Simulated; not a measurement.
A series of calculations on BH$_{2}$OCl$_{3}$

**1. Relaxation**

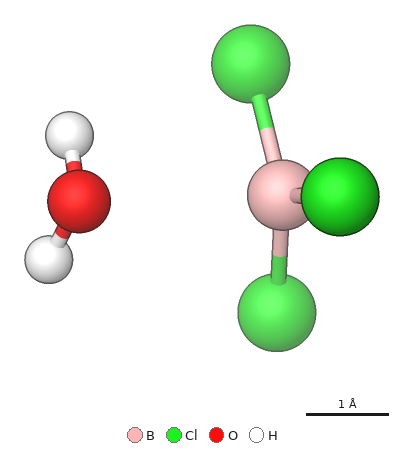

Starting structure of BH2OCl3. The picture is a ball-and-stick view, seen face on.

The run was meant to prepare an end point of a later path (reaction) calculation, from a guessed geometry; whether the relaxed structure still is that end point isn't judged here.

Computed with RKS r2SCAN/6-31G* in the program.

Input file:
```yaml
crystal:
  periodic: [false, false, false]
  atoms:
    - { symbol: B, position_ang: [0.05116, 0.335647, 0.008286] }
    - { symbol: Cl, position_ang: [-0.010407, 0.608332, 1.815067] }
    - { symbol: Cl, position_ang: [1.574738, 0.463699, -0.815864] }
    - { symbol: Cl, position_ang: [-1.466413, 0.254995, -0.86545] }
    - { symbol: O, position_ang: [0.173821, -2.207384, 0.546339] }
    - { symbol: H, position_ang: [-0.688874, -2.5397, 0.248219] }
    - { symbol: H, position_ang: [0.015475, -1.945189, 1.484104] }
basis:
  gaussian: { orbitals: "6-31G*" }
hamiltonian:
  xc: r2scan
relax:
  f_tol: 0.03
  max_steps: 50
```

Run as
```bash
dft run input.yaml --threads 2 --pin off --max-ram 3072MiB --backend cpu --events-out ev --progress --plain --runs-dir out
```

### What does the optimiser find from here?

Over 7 accepted moves (8 points after the start) the energy falls by 0.343 eV. The largest force component goes from 1.1 to 0.026 eV/Å. The line search rejected the trial step at point 1 of the run, counted from 0. The largest move after the best rigid fit is that of B1, 0.46 Å. Largest moves by element: B 0.46 Å, O 0.45 Å, H 0.40 Å, Cl 0.25 Å. Near-neighbour distances that change, for instance: B1–O5 2.602 → 1.703 Å, B1–Cl4 1.753 → 1.827 Å, B1–Cl3 1.737 → 1.793 Å, O5–H6 0.971 → 0.979 Å. New bonds form, among them: B1–O5 (2.60 → 1.70 Å). Bond angles that change, for instance: Cl3–B1–Cl4 121.8° → 115.5°, Cl2–B1–Cl3 119.2° → 115.5°, H6–O5–H7 103.9° → 107.4°.

The structure at the end:

```xyz
7

B     0.0573   -0.0983    0.1527
Cl   -0.0240    0.6025    1.8375
Cl    1.5530    0.2691   -0.7658
Cl   -1.4985    0.0212   -0.7985
O     0.1428   -1.7686    0.4751
H    -0.6513   -2.1777    0.0745
H     0.0701   -1.8778    1.4452
```

After the run, drawn alike:

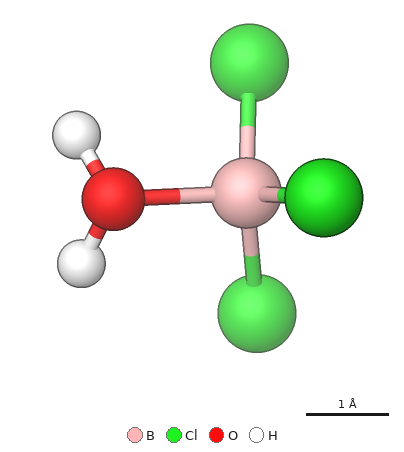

Limits of the set-up: the start holds two separate molecules, 2.6 Å apart at their closest, whose relative position is a soft coordinate and is computed without a dispersion correction.

**2. Relaxation**

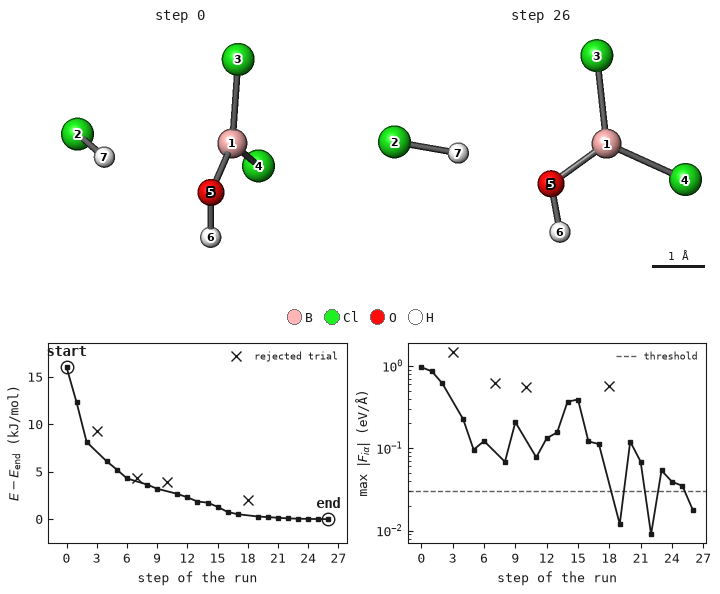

First and last geometry of a relaxation of BH2OCl3, with the history of the run. The picture is a ball-and-stick view, seen at a tilt.

The run was meant to prepare an end point of a later path (reaction) calculation, from a guessed geometry; whether the relaxed structure still is that end point isn't judged here.

Level of theory: RKS r2SCAN/6-31G*. (no spin polarisation; force threshold 0.03 eV/Å; at most 50 steps)

> Did the run converge, and what did it change?

It converged. The energy falls by 16.0 kJ/mol in 22 accepted moves (26 points after the start). The largest force component goes from 0.96 to 0.018 eV/Å. The line search rejected the trial steps at points 3, 7, 10, 18 of the run, counted from 0. The forces were under the threshold at step 19 (counted from 0), but the run went on from there. The atom that moves furthest after the best rigid fit is Cl4 (1.67 Å). By element the largest moves are Cl 1.67 Å, O 0.94 Å, H 0.61 Å, B 0.32 Å. Near-neighbour distances that change, for instance: Cl2–H7 1.333 → 1.297 Å, B1–O5 1.382 → 1.357 Å. Among the angles between lasting bonds that change: B1–O5–H6 110.6° → 113.4°. Cost: 27 s on 2 threads of AMD EPYC 9R45 96-Core Processor (Zen 5), on a shared host, peak memory 0.17 GiB.

```
step  E − E(0), kJ/mol  largest force component, eV/Å      note
   0              0.00                         0.9622          
   1             -3.72                         0.8575          
   2             -7.91                         0.6130          
   3             -6.77                         1.4788  rejected
   4             -9.95                         0.2247          
   5            -10.81                         0.0960          
   6            -11.75                         0.1222          
   7            -11.73                         0.6143  rejected
   8            -12.39                         0.0684          
   9            -12.84                         0.2069          
  10            -12.09                         0.5571  rejected
  11            -13.37                         0.0774          
  12            -13.74                         0.1319          
  13            -14.18                         0.1557          
  14            -14.30                         0.3678          
  15            -14.74                         0.3902          
  16            -15.29                         0.1211          
  17            -15.52                         0.1122          
  18            -14.05                         0.5718  rejected
  19            -15.76                         0.0120          
  20            -15.82                         0.1204          
  21            -15.90                         0.0687          
  22            -15.96                         0.0090          
  23            -16.00                         0.0537          
  24            -16.01                         0.0392          
  25            -16.03                         0.0349          
  26            -16.04                         0.0178
```

Limits of the set-up: the start holds two separate molecules, 2.2 Å apart at their closest, whose relative position is a soft coordinate and is computed without a dispersion correction.

**3. Path**

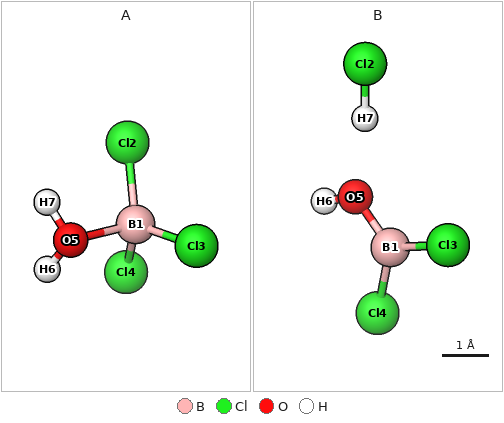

The two relaxed end points of a path for BH2OCl3. Style: ball-and-stick. Shown at a tilt.

Level of theory: RKS r2SCAN/6-31G*.

Settings: 9 movable images; climbing image; force threshold 0.05 eV/Å; iteration limit 60.

Start:
```xyz
7

B     0.0588   -0.0989    0.1516
Cl   -0.0224    0.6053    1.8350
Cl    1.5560    0.2635   -0.7664
Cl   -1.4960    0.0220   -0.8012
O     0.1405   -1.7688    0.4772
H    -0.6542   -2.1769    0.0768
H     0.0667   -1.8759    1.4476
```

End:
```xyz
7

B    -0.1679   -0.4442   -0.7627
Cl    0.9118   -0.8170    3.3382
Cl    1.1145    0.7415   -0.7382
Cl   -1.1050   -0.7508   -2.2241
O    -0.4203   -1.1245    0.3837
H    -1.1451   -1.7658    0.3005
H     0.4614   -0.8690    2.1233
```

Predict the minimum-energy path and its barrier.

Answer. Forward barrier 76.2 kJ/mol, backward barrier 103.4 kJ/mol, with image 2 at the top; the reaction energy is −27.2 kJ/mol. Breaking: B1–Cl2 (1.83 → 2.28 at the top → 4.26 Å), O5–H7 (0.98 → 1.25 at the top → 1.97 Å). Forming: Cl2–H7 (2.51 → 1.56 at the top → 1.30 Å). The band is converged.

Energies of the converged images:

```json
{"image": "0", "path (Å)": "0.00", "E (kJ/mol)": "0.0"}
{"image": "1", "path (Å)": "0.47", "E (kJ/mol)": "22.8"}
{"image": "2", "path (Å)": "0.94", "E (kJ/mol)": "76.2"}
{"image": "3", "path (Å)": "1.40", "E (kJ/mol)": "18.5"}
{"image": "4", "path (Å)": "1.86", "E (kJ/mol)": "-14.8"}
{"image": "5", "path (Å)": "2.32", "E (kJ/mol)": "-21.1"}
{"image": "6", "path (Å)": "2.78", "E (kJ/mol)": "-23.5"}
{"image": "7", "path (Å)": "3.24", "E (kJ/mol)": "-25.2"}
{"image": "8", "path (Å)": "3.70", "E (kJ/mol)": "-26.3"}
{"image": "9", "path (Å)": "4.16", "E (kJ/mol)": "-27.0"}
{"image": "10", "path (Å)": "4.62", "E (kJ/mol)": "-27.2"}
```

The geometry at the top of the path:

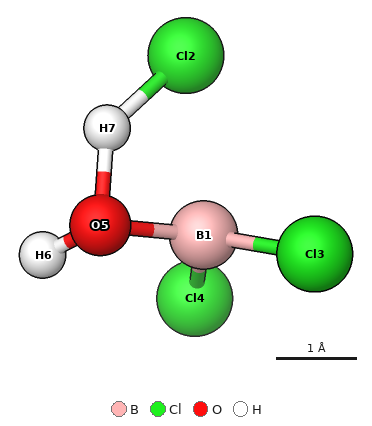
